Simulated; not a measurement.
```xyz
14
charge 1, multiplicity 1
C     1.6133    0.0001    0.0000
C     1.0059    1.2613   -0.0001
C    -0.3589    1.5729    0.0000
C    -1.4536    0.6999   -0.0001
C    -1.4536   -0.7001    0.0000
C    -0.3591   -1.5728    0.0000
C     1.0058   -1.2613    0.0000
H     2.7034    0.0000   -0.0001
H     1.6855    2.1136    0.0000
H    -0.6015    2.6355    0.0000
H    -2.4355    1.1729    0.0000
H    -2.4356   -1.1729   -0.0001
H    -0.6015   -2.6355    0.0001
H     1.6855   -2.1135   -0.0001
```

Geometry: a fixed input geometry, not necessarily a minimum.

Describe the molecule in this file.

It has 14 atoms: 7 carbon and 7 hydrogen (C7H7(+)). Its SMILES string is `c1ccc[cH+]cc1`. Independent rings (smallest set): 1 of 7 members, 1 of them aromatic. All atoms lie on one plane. Coordination: 7 C trigonal planar.

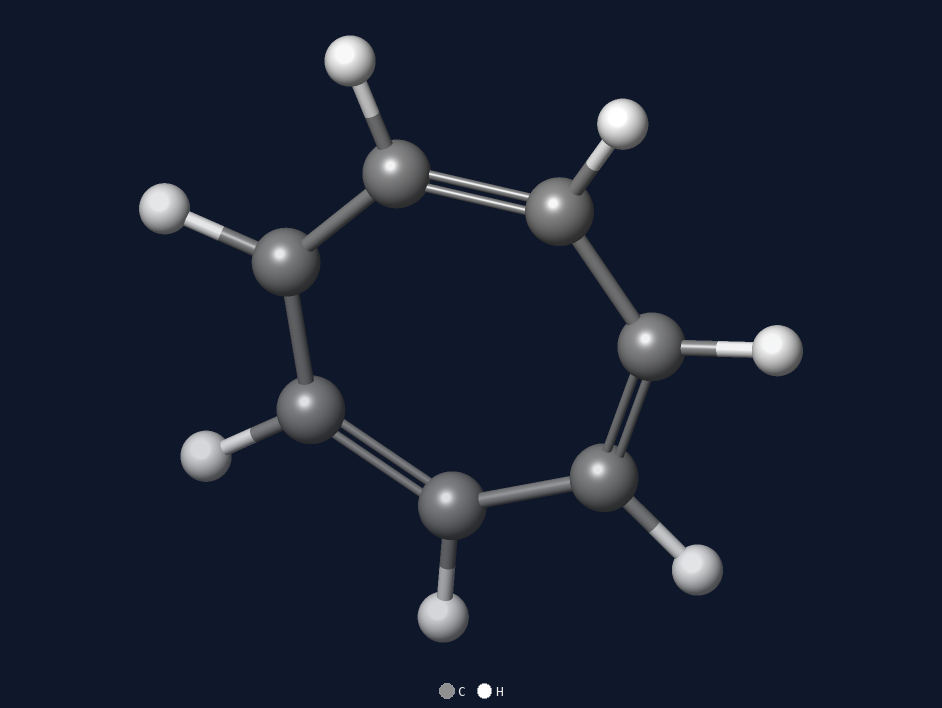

(Drawn from a calculation with the program.)
